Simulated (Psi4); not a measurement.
# Single-point calculation, with input and output: SnHF3

System: SnHF3, SMILES [F][SnH]([F])[F].
Method: TPSSh/def2-TZVPP, RKS, core potentials def2 (Psi4 1.11).

The geometry comes from this level: PBE0-D4/def2-TZVP.

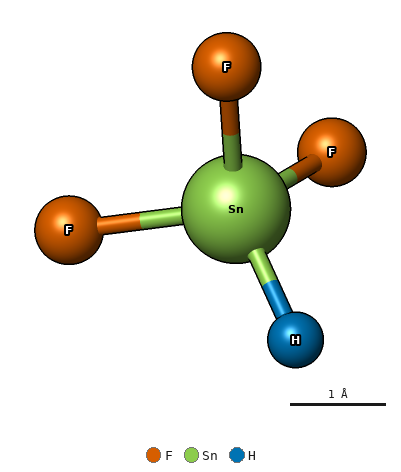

**Figure 1.** The input geometry (ball-and-stick view, seen at a tilt). Sticks mark near contacts.

## Key numbers

| quantity | value |
| --- | --- |
| outcome | converged |
| total energy | −514.568966 hartree |
| basis functions | 157 |
| HOMO | −10.14 eV |
| LUMO | −2.61 eV |
| dipole moment | 3.18 D |
| hardware | 1 thread of Intel Xeon (Granite Rapids), 64 GiB of memory available, shared host |
| wall time | 12 s |
| peak memory | 1.1 GiB |

## Input (calc.py)
```python
import psi4

psi4.set_memory(1600000000)
psi4.set_num_threads(1)
psi4.core.set_output_file('run.log', False)

m = psi4.geometry("""
0 1
F     -0.323900    -0.547900     1.727700
Sn     0.127200    -0.006800    -0.027200
F     -0.794900     1.623400    -0.288200
F     -0.742700    -1.246700    -1.159400
H      1.784200     0.104500    -0.294300
symmetry c1
""")

psi4.set_options({
    'basis': 'def2-TZVPP',
    'scf_type': 'df',
    'orbital_optimizer_package': 'ooo',
})

e, wfn = psi4.energy("tpssh", return_wfn=True)
print(f'total energy {e:.8f} hartree = {e * 27.211386:.5f} eV')
```

Command:
```bash
python calc.py
```

## What the program printed
```
=> Loading Basis Set <=

    Name: DEF2-TZVPP
    Role: ORBITAL
    Keyword: BASIS

    !!!  WARNING: ECP capability is in beta. Please check occupations closely.  !!!

         ---------------------------------------------------------
                                   SCF
                              RKS Reference
                        1 Threads,   1525 MiB Core
         ---------------------------------------------------------

  ==> Geometry <==

    Molecular point group: c1
    Full point group: C1

    Geometry (in Angstrom), charge = 0, multiplicity = 1:

       Center              X                  Y                   Z               Mass
    ------------   -----------------  -----------------  -----------------  -----------------
         F           -0.220947403360    -0.525626659640     1.717787363516    18.998403162730
         SN           0.230152596640     0.015473340360    -0.037112636484   119.902201630000
         F           -0.691947403360     1.645673340360    -0.298112636484    18.998403162730
         F           -0.639747403360    -1.224426659640    -1.169312636484    18.998403162730
         H            1.887152596640     0.126773340360    -0.304212636484     1.007825032230

  Running in c1 symmetry.

  Rotational constants: A =      0.15125  B =      0.15123  C =      0.09860 [cm^-1]
  Rotational constants: A =   4534.29026  B =   4533.71422  C =   2955.84683 [MHz]
  Nuclear repulsion =  220.782515960944806

  Charge       = 0
  Multiplicity = 1
  Electrons    = 50
  Nalpha       = 25
  Nbeta        = 25

  ==> Algorithm <==

  SCF Algorithm Type is DF.
  DIIS enabled.
  MOM disabled.
  Fractional occupation disabled.
  Guess Type is SAD.
  Energy threshold   = 1.00e-06
  Density threshold  = 1.00e-06
  Integral threshold = 1.00e-12

  ==> Primary Basis <==

  Basis Set: DEF2-TZVPP
    Blend: DEF2-TZVPP
    Number of shells: 55
    Number of basis functions: 157
    Number of Cartesian functions: 182
    Spherical Harmonics?: true
    Max angular momentum: 3

  Core potential: DEF2-TZVPP
    Number of shells: 4
    Number of ECP primitives: 18
    Number of ECP core electrons: 28
    Max angular momentum: 3

  ==> DFT Potential <==

   => LibXC <=

    Version 7.1.2

   => Composite Functional: TPSSH <=

    TPSSh Hyb-GGA Exchange-Correlation Functional

    Deriv               =              1
    GGA                 =           TRUE
    Meta                =           TRUE

    Exchange Hybrid     =           TRUE
    MP2 Hybrid          =          FALSE

   => Exchange Functionals <=

    0.9000   Tao, Perdew, Staroverov & Scuseria

   => Exact (HF) Exchange <=

    0.1000               HF

   => Correlation Functionals <=

    1.0000   Tao, Perdew, Staroverov & Scuseria

   => LibXC Density Thresholds  <==

    XC_HYB_MGGA_XC_TPSSH:  1.00E-15

   => Molecular Quadrature <=

    Radial Scheme          =       TREUTLER
    Pruning Scheme         =           NONE
    Nuclear Scheme         =       TREUTLER

    Blocking Scheme        =         OCTREE
    BS radius alpha        =              1
    Pruning alpha          =              1
    Radial Points          =             75
    Spherical Points       =            302
    Total Points           =         109492
    Total Blocks           =            886
    Max Points             =            256
    Max Functions          =            152
    Weights Tolerance      =       1.00E-15

   => Loading Basis Set <=

    Name: (DEF2-TZVPP AUX)
    Role: JKFIT
    Keyword: DF_BASIS_SCF

  ==> Integral Setup <==

  DFHelper Memory: AOs need 0.088 GiB; user supplied 0.278 GiB.
  SCF_SUBTYPE=INCORE selected. In-core MEM_DF algorithm will be used.
  Using in-core AOs.

  ==> MemDFJK: Density-Fitted J/K Matrices <==

    J tasked:                   Yes
    K tasked:                   Yes
    wK tasked:                   No
    Memory [MiB]:               284
    Algorithm:                 Core
    Schwarz Cutoff:           1E-12
    Mask sparsity (%):       5.9962
    Fitting Condition:        1E-10

   => Auxiliary Basis Set <=

  Basis Set: (DEF2-TZVPP AUX)
    Blend: DEF2-UNIVERSAL-JKFIT
    Number of shells: 127
    Number of basis functions: 467
    Number of Cartesian functions: 608
    Spherical Harmonics?: true
    Max angular momentum: 5

  Cached 100.0% of DFT collocation blocks in 0.839 [GiB].

  Minimum eigenvalue in the overlap matrix is 3.6825858471E-03.
  Reciprocal condition number of the overlap matrix is 8.3549384374E-04.
    Using symmetric orthogonalization.

  ==> Pre-Iterations <==

  SCF Guess: Superposition of Atomic Densities via on-the-fly atomic UHF (no occupation information).

 WARNING: Atomic UHF is not converging! Try casting from a smaller basis or call Rob at CCMST.
   -------------------------
    Irrep   Nso     Nmo
   -------------------------
     A        157     157
   -------------------------
    Total     157     157
   -------------------------

  ==> Iterations <==

                           Total Energy        Delta E     RMS |[F,P]|

   @DF-RKS iter SAD:  -512.80447601617971   -5.12804e+02   0.00000e+00
   @DF-RKS iter   1:  -514.31987206053714   -5.14320e+02   5.65039e-03 ADIIS+DIIS
   @DF-RKS iter   2:  -514.31987206053714    0.00000e+00   9.28484e-03 EDIIS+DIIS
   @DF-RKS iter   3:  -514.54475115338175   -2.24879e-01   1.75327e-03 EDIIS+DIIS
   @DF-RKS iter   4:  -514.56876225304825   -2.40111e-02   1.63441e-04 ADIIS+DIIS
   @DF-RKS iter   5:  -514.56884925562440   -8.70026e-05   1.12989e-04 ADIIS+DIIS
   @DF-RKS iter   6:  -514.56894130144360   -9.20458e-05   5.60362e-05 ADIIS+DIIS
   @DF-RKS iter   7:  -514.56896499885636   -2.36974e-05   1.43021e-05 DIIS
   @DF-RKS iter   8:  -514.56896623479656   -1.23594e-06   5.48377e-06 DIIS
   @DF-RKS iter   9:  -514.56896648210409   -2.47308e-07   2.88469e-07 Converged
  Energy and wave function converged.

  ==> Post-Iterations <==

   Electrons on quadrature grid:
      Ntotal   =   50.0000280406 ; deviation = 2.804e-05

    Orbital Energies [Eh]
    ---------------------

    Doubly Occupied:

       1A    -24.589296     2A    -24.589278     3A    -24.589273
       4A     -5.095775     5A     -3.450873     6A     -3.450871
       7A     -3.448617     8A     -1.162263     9A     -1.162253
      10A     -1.149464    11A     -1.056424    12A     -1.056422
      13A     -1.053890    14A     -1.026769    15A     -1.026764
      16A     -0.545714    17A     -0.435575    18A     -0.435568
      19A     -0.434850    20A     -0.393360    21A     -0.393356
      22A     -0.386775    23A     -0.386764    24A     -0.384189
      25A     -0.372695

    Virtual:

      26A     -0.096009    27A     -0.029068    28A     -0.029053
      29A      0.062181    30A      0.074792    31A      0.122418
      32A      0.122427    33A      0.162562    34A      0.220131
      35A      0.220141    36A      0.246518    37A      0.246529
      38A      0.282151    39A      0.362838    40A      0.530970
      41A      0.550909    42A      0.550917    43A      0.558275
      44A      0.558281    45A      0.597563    46A      0.613515
      47A      0.635486    48A      0.635491    49A      0.699098
      50A      0.699111    51A      0.722791    52A      0.739489
      53A      0.739496    54A      0.765480    55A      0.871281
      56A      0.893308    57A      0.893355    58A      0.936986
      59A      0.951320    60A      0.951332    61A      0.978168
      62A      0.978203    63A      1.016944    64A      1.033886
      65A      1.069226    66A      1.069250    67A      1.250963
      68A      1.250982    69A      1.486931    70A      1.916242
      71A      1.942164    72A      1.942254    73A      1.956854
      74A      1.973532    75A      1.973606    76A      1.989591
      77A      2.085719    78A      2.085739    79A      2.111567
      80A      2.160319    81A      2.171305    82A      2.171342
      83A      2.434630    84A      2.434685    85A      2.436015
      86A      2.469739    87A      2.469788    88A      2.472075
      89A      2.580161    90A      2.638210    91A      2.638219
      92A      2.671248    93A      3.142037    94A      3.194983
      95A      3.195117    96A      3.222888    97A      3.230955
      98A      3.230971    99A      3.258617   100A      3.258680
     101A      3.273165   102A      3.437868   103A      3.437883
     104A      3.629516   105A      3.629526   106A      3.761516
     107A      3.880867   108A      3.880925   109A      3.914289
     110A      4.020624   111A      4.080701   112A      4.080856
     113A      4.594850   114A      6.892069   115A      6.897156
     116A      6.898058   117A      6.909559   118A      6.909686
     119A      6.912769   120A      6.914819   121A      6.915131
     122A      6.919160   123A      6.919500   124A      6.919978
     125A      6.921281   126A      6.924387   127A      6.924698
     128A      6.936124   129A      6.937172   130A      6.941798
     131A      6.942019   132A      6.954182   133A      6.957603
     134A      6.958261   135A      8.249122   136A      8.259164
     137A      8.260208   138A      8.284662   139A      8.285505
     140A      8.314365   141A      8.444851   142A      8.448666
     143A      8.448907   144A      8.462443   145A      8.476199
     146A      8.476676   147A      8.704665   148A      8.719762
     149A      8.719853   150A     36.536661   151A     36.887240
     152A     36.887267   153A     37.063060   154A     56.871259
     155A     56.957745   156A     56.957787   157A    113.598323

    Final Occupation by Irrep:
              A
    DOCC [    25 ]
    NA   [    25 ]
    NB   [    25 ]

  @DF-RKS Final Energy:  -514.56896648210534

   => Energetics <=

    Nuclear Repulsion Energy =            220.7825159609448065
    One-Electron Energy =               -1235.7881617816574362
    Two-Electron Energy =                 545.5362739188067280
    DFT Exchange-Correlation Energy =     -45.0995945801994722
    Empirical Dispersion Energy =           0.0000000000000000
    VV10 Nonlocal Energy =                  0.0000000000000000
    Total Energy =                       -514.5689664821053384

Computation Completed

Properties will be evaluated at   0.000000,   0.000000,   0.000000 [a0]

Properties computed using the SCF density matrix

 Multipole Moments:

 ------------------------------------------------------------------------------------
     Multipole            Electronic (a.u.)      Nuclear  (a.u.)        Total (a.u.)
 ------------------------------------------------------------------------------------

 L = 1.  Multiply by 2.5417464519 to convert [e a0] to [Debye]
 Dipole X            :         14.5029112          -13.2720571            1.2308541
 Dipole Y            :          0.9751599           -0.8923910            0.0827689
 Dipole Z            :         -2.3387395            2.1402437           -0.1984958
 Magnitude           :                                                    1.2495012

 ------------------------------------------------------------------------------------

	total time  =         11 seconds =       0.18 minutes
```

## Standard output
```
total energy -514.56896648 hartree = -14002.13477 eV
```

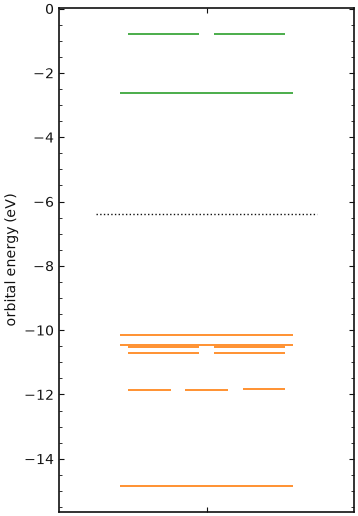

**Figure 2.** Orbital energies near the frontier; the dotted line parts filled from empty levels, and levels within 0.02 eV of each other stand side by side. Highest filled −10.14 eV, lowest empty −2.61 eV, 7.53 eV apart.
